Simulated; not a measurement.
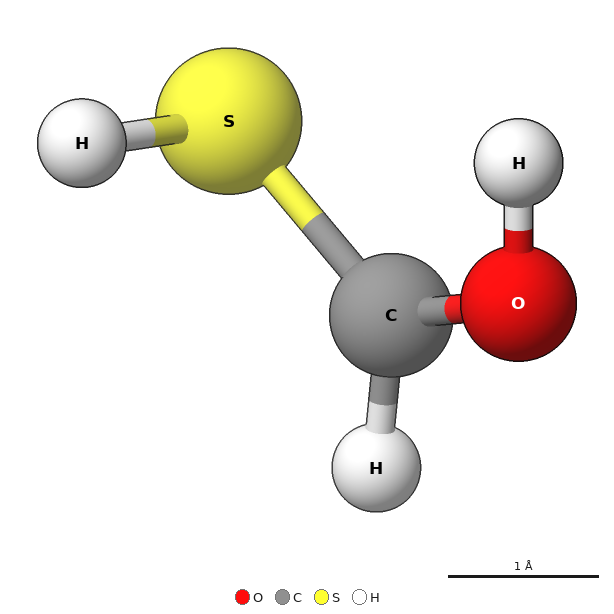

The picture comes from a calculation with the program.

A ball-and-stick model of a molecule. Every bond is drawn as one stick, whatever its order.

Charge 0, doublet.

What does the picture show?

Formula CH₃OS. The point group is C1. It is an open-shell species. Coordination: 1 O bent; 1 C trigonal planar; 1 S bent.

Cost: the run behind this (6 atoms in its input) needed 76 s on 2 threads of Arm Neoverse V2. The host was shared, and the program was a development build.
